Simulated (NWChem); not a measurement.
# Run report: AlH3, excited-state calculation (part 1 of 2)

- system: AlH3, SMILES [AlH3]
- method: TDDFT (B1LYP)/6-311++G**, RKS (NWChem 7.3.0)

The geometry comes from this level: PBE0-D4/def2-TZVP.

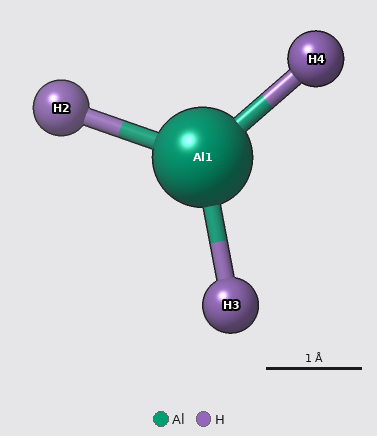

**Figure 1.** The input geometry (ball-and-stick view, seen on its broad side; atoms are numbered from 1 in the order of the input). Sticks mark near contacts.

**Input**
```
start sp
title "AlH3"
memory stack 880 mb heap 220 mb global 1100 mb

geometry units angstroms noautosym nocenter noautoz
Al    0.013700   -0.014800   -0.005100
H     0.633200    0.670900    1.283600
H    -1.340800   -0.832000    0.105100
H     0.749400    0.115700   -1.403900
end

basis spherical bse
* library 6-311++G**
end

dft
xc becke88 0.75 lyp 1.0 hfexch 0.25
mult 1
grid fine
convergence lshift 0.5
mulliken
noprint "final vectors analysis"
end

tddft
rpa
nroots 6
notriplet
cdspectrum
end

set lindep:tol 1e-07
task tddft
```

Run as:
```bash
nwchem sp.nw > sp.out
```

**Log**
```
Northwest Computational Chemistry Package (NWChem) 7.3.0
             --------------------------------------------------------

           Job information
           ---------------

    nwchem branch   = 7.3.0
    use scalapack   = T
    input           = sp.nw
    prefix          = sp.
    data base       = ./sp.db
    status          = startup
    nproc           =        1

           Memory information
           ------------------

    heap     =     28835836 doubles =      220.0 Mbytes
    stack    =    115343361 doubles =      880.0 Mbytes
    global   =    144179200 doubles =     1100.0 Mbytes (distinct from heap & stack)
    total    =    288358397 doubles =     2200.0 Mbytes
    verify   = yes
    hardfail = no

           Directory information
           ---------------------

  0 permanent = .
  0 scratch   = .

                                NWChem Input Module
                                -------------------

                                       AlH3
                                       ----

 Scaling coordinates for geometry "geometry" by  1.889725989
 (inverse scale =  0.529177249)

                             Geometry "geometry" -> ""
                             -------------------------

 Output coordinates in angstroms (scale by  1.889725989 to convert to a.u.)

  No.       Tag          Charge          X              Y              Z
 ---- ---------------- ---------- -------------- -------------- --------------
    1 Al                  13.0000     0.01370000    -0.01480000    -0.00510000
    2 H                    1.0000     0.63320000     0.67090000     1.28360000
    3 H                    1.0000    -1.34080000    -0.83200000     0.10510000
    4 H                    1.0000     0.74940000     0.11570000    -1.40390000

      Atomic Mass
      -----------

      Al                26.981540
      H                  1.007825

 Effective nuclear repulsion energy (a.u.)      13.5921917995

            Nuclear Dipole moment (a.u.)
            ----------------------------
        X                 Y               Z
 ---------------- ---------------- ----------------
     0.4155507449    -0.4493768401    -0.1540126681

            XYZ format geometry
            -------------------
     4
 geometry
 Al                    0.01370000    -0.01480000    -0.00510000
 H                     0.63320000     0.67090000     1.28360000
 H                    -1.34080000    -0.83200000     0.10510000
 H                     0.74940000     0.11570000    -1.40390000

 ==============================================================================
                                internuclear distances
 ------------------------------------------------------------------------------
       center one      |      center two      | atomic units |  angstroms
 ------------------------------------------------------------------------------
    2 H                |   1 Al               |     2.99670  |     1.58578
    3 H                |   1 Al               |     2.99665  |     1.58576
    4 H                |   1 Al               |     2.99683  |     1.58585
 ------------------------------------------------------------------------------
                         number of included internuclear distances:          3
 ==============================================================================

 ==============================================================================
                                 internuclear angles
 ------------------------------------------------------------------------------
        center 1       |       center 2       |       center 3       |  degrees
 ------------------------------------------------------------------------------
    2 H                |   1 Al               |   3 H                |   120.00
    2 H                |   1 Al               |   4 H                |   120.00
    3 H                |   1 Al               |   4 H                |   120.00
 ------------------------------------------------------------------------------
                            number of included internuclear angles:          3
 ==============================================================================

 Summary of "ao basis" -> "" (spherical)
 ------------------------------------------------------------------------------
       Tag                 Description            Shells   Functions and Types
 ---------------- ------------------------------  ------  ---------------------
 *                         6-311++G**                 on all atoms

                                 NWChem DFT Module
                                 -----------------

                                       AlH3

                      Basis "ao basis" -> "ao basis" (spherical)
                      -----
  [basis functions not shown]

 Summary of "ao basis" -> "ao basis" (spherical)
 ------------------------------------------------------------------------------
       Tag                 Description            Shells   Functions and Types
 ---------------- ------------------------------  ------  ---------------------
 Al                        6-311++G**               14       30   7s6p1d
 H                         6-311++G**                5        7   4s1p

 Summary of "ao basis" -> "ao basis" (spherical)
 ------------------------------------------------------------------------------
       Tag                 Description            Shells   Functions and Types
 ---------------- ------------------------------  ------  ---------------------
 Al                        6-311++G**               14       30   7s6p1d
 H                         6-311++G**                5        7   4s1p

  Caching 1-el integrals

            General Information
            -------------------
          SCF calculation type: DFT
          Wavefunction type:  closed shell.
          No. of atoms     :     4
          No. of electrons :    16
           Alpha electrons :     8
            Beta electrons :     8
          Charge           :     0
          Spin multiplicity:     1
          Use of symmetry is: off; symmetry adaption is: off
          Maximum number of iterations:  50
          AO basis - number of functions:    51
                     number of shells:    29
          Convergence on energy requested:  1.00D-06
          Convergence on density requested:  1.00D-05
          Convergence on gradient requested:  5.00D-04

              XC Information
              --------------
                     Hartree-Fock (Exact) Exchange  0.250
                    Becke 1988 Exchange Functional  0.750
              Lee-Yang-Parr Correlation Functional  1.000

             Grid Information
             ----------------
          Grid used for XC integration:  fine
          Radial quadrature: Mura-Knowles
          Angular quadrature: Lebedev.
          Tag              B.-S. Rad. Rad. Pts. Rad. Cut. Ang. Pts.
          ---              ---------- --------- --------- ---------
          Al                  1.25      123          12.0       770
          H                   0.35       60          13.0       590
          Grid pruning is: on
          Number of quadrature shells:   303
          Spatial weights used:  Erf1

          Convergence Information
          -----------------------
          Convergence aids based upon iterative change in
          total energy or number of iterations.
          Levelshifting, if invoked, occurs when the
          HOMO/LUMO gap drops below (HL_TOL):  1.00D-02
          DIIS, if invoked, will attempt to extrapolate
          using up to (NFOCK): 10 stored Fock matrices.

                    Damping( 0%)  Levelshifting(0.5)       DIIS
                  --------------- ------------------- ---------------
          dE  on:    start            ASAP                start
          dE off:    2 iters         50 iters            50 iters

      Screening Tolerance Information
      -------------------------------
          Density screening/tol_rho:  1.00D-10
          AO Gaussian exp screening on grid/accAOfunc:  14
          CD Gaussian exp screening on grid/accCDfunc:  20
          XC Gaussian exp screening on grid/accXCfunc:  20
          Schwarz screening/accCoul:  1.00D-08

 Setting tolerance for linear dependence to 1.00D-07

      Superposition of Atomic Density Guess
      -------------------------------------

 Sum of atomic energies:        -243.37395524

      Non-variational initial energy
      ------------------------------

 Total energy =    -243.363640
 1-e energy   =    -364.915370
 2-e energy   =     107.959538
 HOMO         =      -0.361937
 LUMO         =      -0.028523

   Time after variat. SCF:      0.2

     ---------------------------------------------
      Total Density - Mulliken Population Analysis
     ---------------------------------------------

    Atom       Charge   Shell Charges
 -----------   ------   -------------------------------------------------------
    1 Al  13    12.23   0.79  1.18  0.99  1.00  0.81  0.39  2.11  3.82  0.44  0.58  0.00  0.06 -0.00  0.07
    2 H    1     1.26   0.23  0.62  0.39  0.01  0.01
    3 H    1     1.26   0.23  0.62  0.39  0.01  0.01
    4 H    1     1.26   0.23  0.62  0.39  0.01  0.01
   Time prior to 1st pass:      0.2

 Grid_pts file          = ./sp.gridpts.0
 Record size in doubles =  12289        No. of grid_pts per rec  =   3070
 Max. records in memory =     85        Max. recs in file   = *********

           Memory utilization after 1st SCF pass:
           Heap Space remaining (MW):        0.00                 194
          Stack Space remaining (MW):      115.34           115342924

   convergence    iter        energy       DeltaE   RMS-Dens  Diis-err    time
 ---------------- ----- ----------------- --------- --------- ---------  ------
 d= 0,ls=0.0,diis     1   -244.1845765343 -2.58D+02  5.31D-03  2.92D-01     0.6
 d= 0,ls=0.0,diis     2   -244.1960714200 -1.15D-02  1.72D-03  4.60D-03     0.9
 d= 0,ls=0.0,diis     3   -244.1965731626 -5.02D-04  4.14D-04  1.53D-03     1.2
 d= 0,ls=0.0,diis     4   -244.1966751930 -1.02D-04  6.82D-05  5.77D-06     1.5
 d= 0,ls=0.0,diis     5   -244.1966762655 -1.07D-06  1.10D-05  1.02D-07     1.8
 d= 0,ls=0.0,diis     6   -244.1966762860 -2.05D-08  7.34D-07  7.51D-10     2.1

         Total DFT energy =     -244.196676285993
      One electron energy =     -365.773283625603
           Coulomb energy =      127.724875172386
    Exchange-Corr. energy =      -19.740459632251
 Nuclear repulsion energy =       13.592191799475

 Numeric. integr. density =       16.000000671565

     Total iterative time =      1.9s

     ---------------------------------------------
      Total Density - Mulliken Population Analysis
     ---------------------------------------------

    Atom       Charge   Shell Charges
 -----------   ------   -------------------------------------------------------
    1 Al  13    12.32   0.79  1.18  0.97  1.02  0.84  0.26  2.14  3.77  0.60  0.65  0.02  0.10 -0.10  0.09
    2 H    1     1.23   0.24  0.57  0.39  0.01  0.01
    3 H    1     1.23   0.24  0.57  0.39  0.01  0.01
    4 H    1     1.23   0.24  0.57  0.39  0.01  0.01

     -------------------------------------------
      Total Density - Lowdin Population Analysis
     -------------------------------------------

    Atom       Charge   Shell Charges
 -----------   ------   -------------------------------------------------------
    1 Al  13    12.45   0.90  1.08  0.95  1.01  0.51  0.29  2.29  3.48  0.68  0.71  0.10  0.12  0.20  0.12
    2 H    1     1.18   0.25  0.50  0.34  0.08  0.01
    3 H    1     1.18   0.25  0.50  0.34  0.08  0.01
    4 H    1     1.18   0.25  0.50  0.34  0.08  0.01
```

Time and hardware: the NWChem run behind this (4 atoms in its input) took 40 s of wall time on one thread of Intel Xeon Platinum 8488C (Sapphire Rapids). The host was shared with other jobs, which can slow a run.
